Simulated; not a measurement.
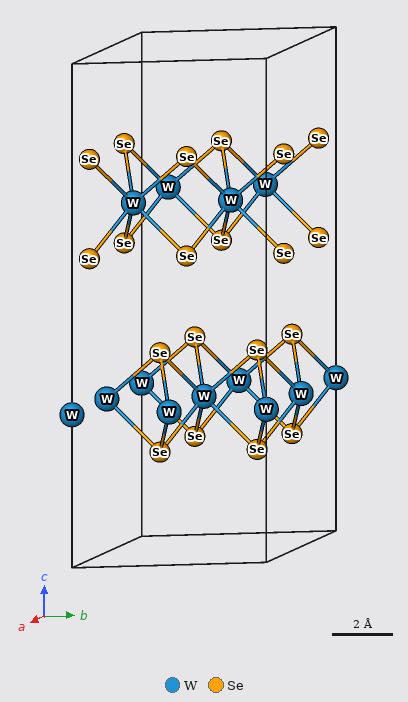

*The starting structure (ball-and-stick view of the 2 × 2 repeat of the cell, with the vacuum cut short, seen slightly off an axis). An atom can appear more than once, as a periodic image.*

Near neighbours in the periodic cell (some may lie outside the picture): W has 6 Se at 2.54 Å; Se has 3 W at 2.54 Å.

# WSe2: geometry relaxation (part 1 of 2)

- system: WSe2 (slab, 6 atoms in the cell)
- method: DFT PBE+D3(BJ), scalar-relativistic, plane waves, PAW, no spin polarisation

The input holds or restrains some coordinates. Forces given for the steps count only the free coordinates.

**Input file**
```yaml
crystal:
  lattice:
    - [3.28568884, 0.0, 0.0]
    - [-1.64284442, 2.8454900043, 0.0]
    - [0.0, 0.0, 24.2378253952]
  atoms:
    - { symbol: W, position: [0.0, 0.0, 0.2551527688] }
    - { symbol: Se, position: [0.3333333333, 0.6666666667, 0.3245812587] }
    - { symbol: Se, position: [0.3333333333, 0.6666666667, 0.1856602202] }
    - { symbol: W, position: [0.1666666667, 0.3333333333, 0.5316062511] }
    - { symbol: Se, position: [0.5, 1.0, 0.6010966219] }
    - { symbol: Se, position: [0.5, 1.0, 0.4621800614] }
basis:
  ecutwfc: 420
kpoints:
  mp_grid: { grid: [9, 9, 1] }
hamiltonian:
  xc: pbe
  dispersion: d3bj
scf:
  occupations: { method: gaussian, width: 0.05 }
output:
  forces: true
  eigenvalues: true
  write_density: true
  write_potential: true
  elf: true
  volumetric_format: npy
relax:
  adjacent_minimum: "off"
  f_tol: 0.003
  max_steps: 20
  constraints: [{ site: 2 }, { sites: [0, 1, 3, 4, 5], fix: xy }]
efield:
  axis: 3
  dipole_correction: true
  ramp_width: 0.04
```

Hardware: 1 thread of Intel Xeon (Emerald Rapids), 32 GiB of memory available, shared host.

Launch command:
```bash
dft run input.yaml --threads 1 --pin off --max-ram 3072MiB --backend cpu --events-out ev --progress --plain --runs-dir out
```

**The program's output**
```
Engine: dft, x86_64-unknown-linux-gnu
Pseudopotentials: kind: paw
Pseudopotential: W, paw, valence charge 14, recommended cutoff 420 eV (normal), W.paw
Pseudopotential: Se, paw, valence charge 16, recommended cutoff 420 eV (normal), Se.paw
Functional definition: PBE
  parameter kappa = 0.804
  parameter beta = 0.06672455060314922
  exchange = pbe_x(kappa = kappa, mu = beta*pi^2/3)
  correlation = pbe_c(beta = beta)
Crystal: 6 atoms, lattice volume = 226.609 Å³
Basis set: ecut = 420 eV, 4497 PW (Γ), exchange–correlation on 48×48×360 points (8 copies of the dense FFT grid, shifted against one another)
Bands: 56, of which v1, the nominal top of the filled ones, is band 46 counted from 1 (45 counted from 0)
Symmetry: 2 space group operations
Space group: Cm (ITA 8), of the structure as read, at distance tolerance 6.1e-5 Å
k-points: 25 of 81 (time reversal used)
Non-local potential: W, projectors of the file, l = 0: 3, l = 1: 2, l = 2: 2, l = 3: 1
Non-local potential: Se, projectors of the file, l = 0: 2, l = 1: 2, l = 2: 3, l = 3: 1
PAW form: soft (Blöchl's): semilocal exchange-correlation on the pseudo side does not see the compensation charge
PAW one-centre angular grid: W, 590 points (default); XC on 64 Gauss nodes
PAW one-centre angular grid: Se, 590 points (default); XC on 64 Gauss nodes
Initial density: superposition of atomic densities (neutral atoms: chi_scale 0, normalization atom), corrected by the library's trained network
Initial wavefunctions: pseudopotential atomic-orbital guess
Functional: x = pbe(κ = 0.804, μ = 0.2195149727645171), c = pbe(β = 0.06672455060314922)
SCF iter   1: F=—  HF=-42651.574975 eV  |F-HF|=—  |Δ(HF+E_count)|=         —  Δρ=3.50e-3  dr2=5.60e-2  ethr=1.77e-3  p=-0.000 e·Å  D=-3.14e-4 V/Å  ΔV_dip=0.01 eV  dr2_dipole=3.34e-6  V_vac-E_F(+/−)=4.23/4.22 eV  ⟨swp⟩=9.1  Hψ=5807  notcnv=0
efield: sawtooth ramp at fractional position 0.8734 (placed from the atoms, in the widest stretch of the axis that holds none; the zero of the levels goes with the place), width 0.0400; the density the first Hamiltonian is built on has a dipole p = -0.000 e·Å; the dipole correction subtracts the counter field D = -3.14e-4 V/Å, which shifts the + side's vacuum level by +0.01 eV against the − side's; the planar-averaged density in the ramp window peaks in size at 3.0e-5 e/Å³
preconditioner: auto → Resta (q_TF=auto, 2.348 Å⁻¹)  ε∞=3.8  [insulator: Δε(μ)=1.499 eV  Ē_g=8.828 eV  σ=0.050 eV  W_gap=1.00  n_scr=60 (ndim 8)  ℏωp=14.8 eV  f_vac=0.462  D(μ)=0.00/eV (n_scr^D=0)  ε∞_Penn≈3.8  vacuum switching on, ρ_ref=5.7e-3 e/Å³]
SCF iter   2: F=—  HF=-42651.579482 eV  |F-HF|=—  |Δ(HF+E_count)|=   4.51e-3  Δρ=2.14e-3  dr2=2.54e-2  ethr=6.08e-5  p=-0.000 e·Å  D=-2.91e-5 V/Å  ΔV_dip=0.00 eV  dr2_dipole=2.36e-6  V_vac-E_F(+/−)=4.35/4.35 eV  ⟨swp⟩=2.1  Hψ=2177  notcnv=0  defer=74
SCF iter   3: F=—  HF=-42651.579224 eV  |F-HF|=—  |Δ(HF+E_count)|=   2.58e-4  Δρ=1.44e-3  dr2=1.99e-3  ethr=2.76e-5  p=0.000 e·Å  D=1.07e-4 V/Å  ΔV_dip=-0.00 eV  dr2_dipole=8.62e-7  V_vac-E_F(+/−)=4.29/4.30 eV  ⟨swp⟩=2.0  Hψ=1683  notcnv=0  defer=74
SCF iter   4: F=—  HF=-42651.581796 eV  |F-HF|=—  |Δ(HF+E_count)|=   2.57e-3  Δρ=2.70e-4  dr2=2.79e-4  ethr=2.16e-6  p=0.001 e·Å  D=4.13e-4 V/Å  ΔV_dip=-0.01 eV  dr2_dipole=1.07e-7  V_vac-E_F(+/−)=4.29/4.30 eV  ⟨swp⟩=2.4  Hψ=1851  notcnv=0  defer=74
SCF iter   5: F=—  HF=-42651.581829 eV  |F-HF|=—  |Δ(HF+E_count)|=   3.31e-5  Δρ=7.49e-5  dr2=1.87e-5  ethr=3.03e-7  p=0.001 e·Å  D=4.87e-4 V/Å  ΔV_dip=-0.01 eV  dr2_dipole=1.94e-9  V_vac-E_F(+/−)=4.28/4.29 eV  ⟨swp⟩=2.9  Hψ=2429  notcnv=0  defer=74
SCF iter   6: F=—  HF=-42651.581726 eV  |F-HF|=—  |Δ(HF+E_count)|=   1.04e-4  Δρ=3.21e-5  dr2=3.95e-6  ethr=2.03e-8  p=0.001 e·Å  D=5.04e-4 V/Å  ΔV_dip=-0.01 eV  dr2_dipole=7.13e-9  V_vac-E_F(+/−)=4.28/4.29 eV  ⟨swp⟩=2.0  Hψ=1944  notcnv=0  defer=74
SCF iter   7: F=—  HF=-42651.581729 eV  |F-HF|=—  |Δ(HF+E_count)|=   3.04e-6  Δρ=1.09e-5  dr2=6.07e-7  ethr=4.30e-9  p=0.001 e·Å  D=5.35e-4 V/Å  ΔV_dip=-0.01 eV  dr2_dipole=2.03e-9  V_vac-E_F(+/−)=4.28/4.29 eV  ⟨swp⟩=2.0  Hψ=1731  notcnv=0  defer=74
SCF iter   8: F=-42651.581729 eV  HF=-42651.581729 eV  |F-HF|=1.55e-7  |Δ(HF+E_count)|=   4.78e-7  Δρ=3.96e-6  dr2=1.42e-7  ethr=2.45e-10  p=0.001 e·Å  D=5.12e-4 V/Å  ΔV_dip=-0.01 eV  dr2_dipole=7.16e-8  V_vac-E_F(+/−)=4.28/4.29 eV  ⟨swp⟩=19.7  Hψ=11820  notcnv=0
SCF 1 converged in 8 iterations: F = -42651.581729 eV  dr2 = 1.42e-7
  Residual-converged pass: ⟨swp⟩=1.0  Hψ=1501  notcnv=0  max |occ|·‖R‖ = 7.0e-9 eV (tolerance 1.0e-8 eV)  dr2=1.42e-7  dr2_onsite=5.51e-9  max |Δocc| = 8.1e-109
  greatest PAW one-centre occupation: 1.000 electrons in one spin orbital (limit 2), on the Se atom at site 5 (counted from 0), in its partial waves of l = 2
relax step   1: F+E_penalty+E_count = -42651.58172895 eV  Δ(F+E_penalty+E_count) = +0.000e0 eV  max|allowed force component| = 3.489e-2 eV/Å  Δτ_max = 0.0000 Å  (8 SCF iters, dr2 threshold 2.25e-7 eV, accepted)
Initial density: handed on by an earlier stage of this run
Initial wavefunctions: those handed on with the density
iter 1 solved again at ethr=7.70e-5 eV; its pass at ethr=3.10e-3 eV (dr2=7.08e-2 eV) is discarded
SCF iter   1: F=—  HF=-42651.588420 eV  |F-HF|=—  |Δ(HF+E_count)|=         —  Δρ=6.06e-3  dr2=7.08e-2  ethr=7.70e-5  p=0.001 e·Å  D=5.23e-4 V/Å  ΔV_dip=-0.01 eV  dr2_dipole=4.61e-3  V_vac-E_F(+/−)=4.27/4.28 eV  ⟨swp⟩=1.8  Hψ=4935  notcnv=0  defer=74
efield: sawtooth ramp at fractional position 0.8734 (handed on by an earlier solve), width 0.0400; the density the first Hamiltonian is built on has a dipole p = 0.001 e·Å; the dipole correction subtracts the counter field D = 5.23e-4 V/Å, which shifts the + side's vacuum level by -0.01 eV against the − side's; the planar-averaged density in the ramp window peaks in size at 2.1e-5 e/Å³
preconditioner: auto → Resta (q_TF=auto, 2.348 Å⁻¹)  ε∞=3.8  [insulator: Δε(μ)=1.548 eV  Ē_g=8.846 eV  σ=0.050 eV  W_gap=1.00  n_scr=60 (ndim 8)  ℏωp=14.8 eV  f_vac=0.465  D(μ)=0.00/eV (n_scr^D=0)  ε∞_Penn≈3.8  vacuum switching on, ρ_ref=5.7e-3 e/Å³]
SCF iter   2: F=—  HF=-42651.583655 eV  |F-HF|=—  |Δ(HF+E_count)|=   4.76e-3  Δρ=2.99e-3  dr2=2.55e-2  ethr=7.70e-5  p=-0.013 e·Å  D=-1.05e-2 V/Å  ΔV_dip=0.25 eV  dr2_dipole=4.61e-3  V_vac-E_F(+/−)=4.46/4.21 eV  ⟨swp⟩=2.4  Hψ=1783  notcnv=0  defer=74
SCF iter   3: F=—  HF=-42651.582492 eV  |F-HF|=—  |Δ(HF+E_count)|=   1.16e-3  Δρ=1.97e-3  dr2=1.37e-2  ethr=2.77e-5  p=0.002 e·Å  D=1.32e-3 V/Å  ΔV_dip=-0.03 eV  dr2_dipole=1.82e-3  V_vac-E_F(+/−)=4.26/4.29 eV  ⟨swp⟩=2.0  Hψ=1836  notcnv=0  defer=74
SCF iter   4: F=—  HF=-42651.581615 eV  |F-HF|=—  |Δ(HF+E_count)|=   8.77e-4  Δρ=2.77e-4  dr2=1.73e-4  ethr=1.49e-5  p=-0.002 e·Å  D=-1.39e-3 V/Å  ΔV_dip=0.03 eV  dr2_dipole=4.07e-5  V_vac-E_F(+/−)=4.30/4.27 eV  ⟨swp⟩=1.9  Hψ=1541  notcnv=0  defer=74
SCF iter   5: F=—  HF=-42651.581644 eV  |F-HF|=—  |Δ(HF+E_count)|=   2.91e-5  Δρ=1.54e-4  dr2=2.53e-4  ethr=1.88e-7  p=0.000 e·Å  D=3.01e-4 V/Å  ΔV_dip=-0.01 eV  dr2_dipole=3.08e-5  V_vac-E_F(+/−)=4.28/4.29 eV  ⟨swp⟩=3.1  Hψ=2476  notcnv=0  defer=74
SCF iter   6: F=—  HF=-42651.581620 eV  |F-HF|=—  |Δ(HF+E_count)|=   2.45e-5  Δρ=3.83e-5  dr2=1.17e-5  ethr=1.88e-7  p=-0.000 e·Å  D=-2.40e-5 V/Å  ΔV_dip=0.00 eV  dr2_dipole=1.43e-6  V_vac-E_F(+/−)=4.28/4.28 eV  ⟨swp⟩=2.0  Hψ=1586  notcnv=0  defer=74
SCF iter   7: F=—  HF=-42651.581509 eV  |F-HF|=—  |Δ(HF+E_count)|=   1.11e-4  Δρ=2.55e-5  dr2=5.60e-6  ethr=1.27e-8  p=0.000 e·Å  D=3.04e-4 V/Å  ΔV_dip=-0.01 eV  dr2_dipole=1.89e-7  V_vac-E_F(+/−)=4.27/4.28 eV  ⟨swp⟩=2.0  Hψ=2483  notcnv=0  defer=74
SCF iter   8: F=—  HF=-42651.581509 eV  |F-HF|=—  |Δ(HF+E_count)|=   4.98e-7  Δρ=1.29e-5  dr2=9.57e-7  ethr=6.09e-9  p=0.000 e·Å  D=3.19e-4 V/Å  ΔV_dip=-0.01 eV  dr2_dipole=1.47e-7  V_vac-E_F(+/−)=4.27/4.28 eV  ⟨swp⟩=2.0  Hψ=1654  notcnv=0  defer=74
SCF iter   9: F=—  HF=-42651.581509 eV  |F-HF|=—  |Δ(HF+E_count)|=   1.12e-7  Δρ=4.67e-6  dr2=1.17e-7  ethr=1.04e-9  p=0.000 e·Å  D=3.81e-4 V/Å  ΔV_dip=-0.01 eV  dr2_dipole=2.04e-8  V_vac-E_F(+/−)=4.27/4.28 eV  ⟨swp⟩=2.0  Hψ=2393  notcnv=0  defer=74
SCF iter  10: F=-42651.581509 eV  HF=-42651.581509 eV  |F-HF|=3.69e-9  |Δ(HF+E_count)|=   3.03e-8  Δρ=1.11e-6  dr2=5.07e-9  ethr=8.27e-11  p=0.001 e·Å  D=4.14e-4 V/Å  ΔV_dip=-0.01 eV  dr2_dipole=2.33e-10  V_vac-E_F(+/−)=4.27/4.28 eV  ⟨swp⟩=18.5  Hψ=11699  notcnv=0
SCF 2 converged in 10 iterations: F = -42651.581509 eV  dr2 = 5.07e-9
relax step   2: F+E_penalty+E_count = -42651.58150920 eV  Δ(F+E_penalty+E_count) = +2.197e-4 eV  max|allowed force component| = 1.061e-1 eV/Å  Δτ_max = 0.1294 Å  (10 SCF iters, rejected (line search))
SCF iter   1: F=—  HF=-42651.585200 eV  |F-HF|=—  |Δ(HF+E_count)|=         —  Δρ=3.11e-3  dr2=1.84e-2  ethr=2.00e-4  p=0.001 e·Å  D=4.08e-4 V/Å  ΔV_dip=-0.01 eV  dr2_dipole=1.09e-3  V_vac-E_F(+/−)=4.28/4.29 eV  ⟨swp⟩=4.8  Hψ=3041  notcnv=0  defer=74
efield: sawtooth ramp at fractional position 0.8734 (handed on by an earlier solve), width 0.0400; the density the first Hamiltonian is built on has a dipole p = 0.001 e·Å; the dipole correction subtracts the counter field D = 4.08e-4 V/Å, which shifts the + side's vacuum level by -0.01 eV against the − side's; the planar-averaged density in the ramp window peaks in size at 1.7e-5 e/Å³
preconditioner: auto → Resta (q_TF=auto, 2.348 Å⁻¹)  ε∞=3.8  [insulator: Δε(μ)=1.517 eV  Ē_g=8.841 eV  σ=0.050 eV  W_gap=1.00  n_scr=60 (ndim 8)  ℏωp=14.8 eV  f_vac=0.463  D(μ)=0.00/eV (n_scr^D=0)  ε∞_Penn≈3.8  vacuum switching on, ρ_ref=5.7e-3 e/Å³]
SCF iter   2: F=—  HF=-42651.583648 eV  |F-HF|=—  |Δ(HF+E_count)|=   1.55e-3  Δρ=1.54e-3  dr2=6.56e-3  ethr=2.00e-5  p=0.007 e·Å  D=5.75e-3 V/Å  ΔV_dip=-0.14 eV  dr2_dipole=1.05e-3  V_vac-E_F(+/−)=4.17/4.31 eV  ⟨swp⟩=2.0  Hψ=1948  notcnv=0  defer=74
SCF iter   3: F=—  HF=-42651.583360 eV  |F-HF|=—  |Δ(HF+E_count)|=   2.88e-4  Δρ=1.01e-3  dr2=3.68e-3  ethr=7.13e-6  p=-0.000 e·Å  D=-1.78e-5 V/Å  ΔV_dip=0.00 eV  dr2_dipole=4.53e-4  V_vac-E_F(+/−)=4.28/4.28 eV  ⟨swp⟩=2.0  Hψ=1802  notcnv=0  defer=74
SCF iter   4: F=—  HF=-42651.583121 eV  |F-HF|=—  |Δ(HF+E_count)|=   2.39e-4  Δρ=1.44e-4  dr2=5.36e-5  ethr=4.00e-6  p=0.002 e·Å  D=1.37e-3 V/Å  ΔV_dip=-0.03 eV  dr2_dipole=1.33e-5  V_vac-E_F(+/−)=4.26/4.29 eV  ⟨swp⟩=2.0  Hψ=1501  notcnv=0  defer=74
SCF iter   5: F=—  HF=-42651.583011 eV  |F-HF|=—  |Δ(HF+E_count)|=   1.09e-4  Δρ=8.62e-5  dr2=6.86e-5  ethr=5.83e-8  p=0.001 e·Å  D=5.06e-4 V/Å  ΔV_dip=-0.01 eV  dr2_dipole=8.50e-6  V_vac-E_F(+/−)=4.27/4.28 eV  ⟨swp⟩=3.7  Hψ=2722  notcnv=0  defer=74
SCF iter   6: F=—  HF=-42651.583004 eV  |F-HF|=—  |Δ(HF+E_count)|=   7.18e-6  Δρ=2.04e-5  dr2=3.57e-6  ethr=5.83e-8  p=0.001 e·Å  D=6.67e-4 V/Å  ΔV_dip=-0.02 eV  dr2_dipole=1.34e-7  V_vac-E_F(+/−)=4.27/4.29 eV  ⟨swp⟩=2.0  Hψ=1566  notcnv=0  defer=74
SCF iter   7: F=—  HF=-42651.583004 eV  |F-HF|=—  |Δ(HF+E_count)|=   1.40e-7  Δρ=1.28e-5  dr2=1.65e-6  ethr=3.88e-9  p=0.001 e·Å  D=5.18e-4 V/Å  ΔV_dip=-0.01 eV  dr2_dipole=1.33e-7  V_vac-E_F(+/−)=4.27/4.29 eV  ⟨swp⟩=2.0  Hψ=2408  notcnv=0  defer=74
SCF iter   8: F=—  HF=-42651.583004 eV  |F-HF|=—  |Δ(HF+E_count)|=   1.08e-7  Δρ=6.41e-6  dr2=2.14e-7  ethr=1.80e-9  p=0.001 e·Å  D=5.22e-4 V/Å  ΔV_dip=-0.01 eV  dr2_dipole=6.11e-8  V_vac-E_F(+/−)=4.27/4.29 eV  ⟨swp⟩=2.0  Hψ=1634  notcnv=0  defer=74
SCF iter   9: F=-42651.583004 eV  HF=-42651.583004 eV  |F-HF|=1.52e-8  |Δ(HF+E_count)|=   9.63e-9  Δρ=2.35e-6  dr2=3.07e-8  ethr=8.27e-11  p=0.001 e·Å  D=4.86e-4 V/Å  ΔV_dip=-0.01 eV  dr2_dipole=9.20e-9  V_vac-E_F(+/−)=4.27/4.29 eV  ⟨swp⟩=18.6  Hψ=11896  notcnv=0
SCF 3 converged in 9 iterations: F = -42651.583004 eV  dr2 = 3.07e-8
relax step   3: F+E_penalty+E_count = -42651.58300420 eV  Δ(F+E_penalty+E_count) = -1.275e-3 eV  max|allowed force component| = 8.356e-3 eV/Å  Δτ_max = 0.0627 Å  (9 SCF iters, dr2 threshold 7.61e-8 eV, accepted)
SCF iter   1: F=—  HF=-42651.583155 eV  |F-HF|=—  |Δ(HF+E_count)|=         —  Δρ=3.25e-4  dr2=2.00e-4  ethr=2.14e-6  p=0.001 e·Å  D=4.87e-4 V/Å  ΔV_dip=-0.01 eV  dr2_dipole=1.80e-5  V_vac-E_F(+/−)=4.27/4.29 eV  ⟨swp⟩=2.7  Hψ=2480  notcnv=0  defer=74
efield: sawtooth ramp at fractional position 0.8734 (handed on by an earlier solve), width 0.0400; the density the first Hamiltonian is built on has a dipole p = 0.001 e·Å; the dipole correction subtracts the counter field D = 4.87e-4 V/Å, which shifts the + side's vacuum level by -0.01 eV against the − side's; the planar-averaged density in the ramp window peaks in size at 1.7e-5 e/Å³
preconditioner: auto → Resta (q_TF=auto, 2.348 Å⁻¹)  ε∞=3.8  [insulator: Δε(μ)=1.520 eV  Ē_g=8.835 eV  σ=0.050 eV  W_gap=1.00  n_scr=60 (ndim 8)  ℏωp=14.8 eV  f_vac=0.463  D(μ)=0.00/eV (n_scr^D=0)  ε∞_Penn≈3.8  vacuum switching on, ρ_ref=5.7e-3 e/Å³]
SCF iter   2: F=—  HF=-42651.583147 eV  |F-HF|=—  |Δ(HF+E_count)|=   8.78e-6  Δρ=1.60e-4  dr2=7.09e-5  ethr=2.18e-7  p=-0.000 e·Å  D=-2.08e-4 V/Å  ΔV_dip=0.01 eV  dr2_dipole=1.77e-5  V_vac-E_F(+/−)=4.29/4.28 eV  ⟨swp⟩=2.0  Hψ=1872  notcnv=0  defer=74
SCF iter   3: F=—  HF=-42651.583125 eV  |F-HF|=—  |Δ(HF+E_count)|=   2.15e-5  Δρ=1.07e-4  dr2=3.70e-5  ethr=7.70e-8  p=0.001 e·Å  D=5.08e-4 V/Å  ΔV_dip=-0.01 eV  dr2_dipole=6.20e-6  V_vac-E_F(+/−)=4.27/4.29 eV  ⟨swp⟩=2.0  Hψ=1701  notcnv=0  defer=74
SCF iter   4: F=—  HF=-42651.583124 eV  |F-HF|=—  |Δ(HF+E_count)|=   1.21e-6  Δρ=1.50e-5  dr2=5.52e-7  ethr=4.02e-8  p=0.000 e·Å  D=3.57e-4 V/Å  ΔV_dip=-0.01 eV  dr2_dipole=1.49e-7  V_vac-E_F(+/−)=4.28/4.28 eV  ⟨swp⟩=2.0  Hψ=1505  notcnv=0  defer=74
SCF iter   5: F=—  HF=-42651.583023 eV  |F-HF|=—  |Δ(HF+E_count)|=   1.01e-4  Δρ=8.30e-6  dr2=6.92e-7  ethr=6.01e-10  p=0.001 e·Å  D=4.42e-4 V/Å  ΔV_dip=-0.01 eV  dr2_dipole=6.70e-8  V_vac-E_F(+/−)=4.28/4.29 eV  ⟨swp⟩=3.0  Hψ=2495  notcnv=0  defer=74
SCF iter   6: F=—  HF=-42651.583023 eV  |F-HF|=—  |Δ(HF+E_count)|=   6.20e-8  Δρ=2.10e-6  dr2=4.15e-8  ethr=6.01e-10  p=0.001 e·Å  D=4.30e-4 V/Å  ΔV_dip=-0.01 eV  dr2_dipole=2.51e-9  V_vac-E_F(+/−)=4.27/4.29 eV  ⟨swp⟩=2.0  Hψ=1557  notcnv=0  defer=74
SCF iter   7: F=—  HF=-42651.583023 eV  |F-HF|=—  |Δ(HF+E_count)|=  6.77e-10  Δρ=1.28e-6  dr2=1.18e-8  ethr=9.78e-12  p=0.001 e·Å  D=4.44e-4 V/Å  ΔV_dip=-0.01 eV  dr2_dipole=6.79e-11  V_vac-E_F(+/−)=4.27/4.29 eV  ⟨swp⟩=16.2  Hψ=10366  notcnv=0
SCF iter   8: F=-42651.583023 eV  HF=-42651.583023 eV  |F-HF|=4.62e-9  |Δ(HF+E_count)|=   3.35e-9  Δρ=8.88e-7  dr2=4.69e-9  ethr=9.78e-12  p=0.001 e·Å  D=4.49e-4 V/Å  ΔV_dip=-0.01 eV  dr2_dipole=6.90e-10  V_vac-E_F(+/−)=4.27/4.29 eV  ⟨swp⟩=9.8  Hψ=8899  notcnv=0
SCF 4 converged in 8 iterations: F = -42651.583023 eV  dr2 = 4.69e-9
relax step   4: F+E_penalty+E_count = -42651.58302307 eV  Δ(F+E_penalty+E_count) = -1.887e-5 eV  max|allowed force component| = 2.549e-3 eV/Å  Δτ_max = 0.0069 Å  (8 SCF iters, accepted)
```

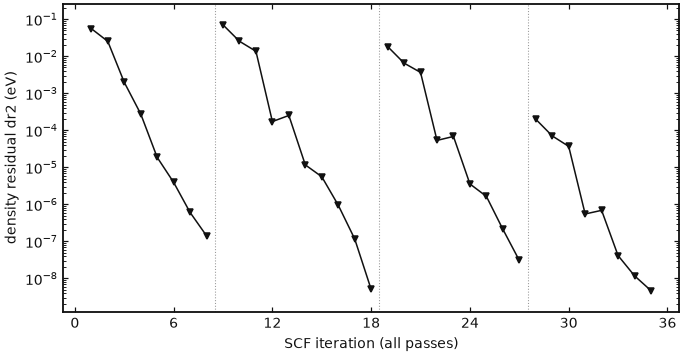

*Convergence of the self-consistent field: density residual dr2 against the SCF iteration. The dotted lines part the SCF passes of the relaxation: geometry steps, rejected trials and re-solves on a re-selected basis.*

The passes take 8, 10, 9 and 8 iterations.

Run time: the PBE+D3(BJ) relaxation behind this (6 atoms in its input) needed 63 s of wall time on one thread of Intel Xeon Platinum 8559C (Emerald Rapids). The machine was shared with other jobs. The program was a development build.
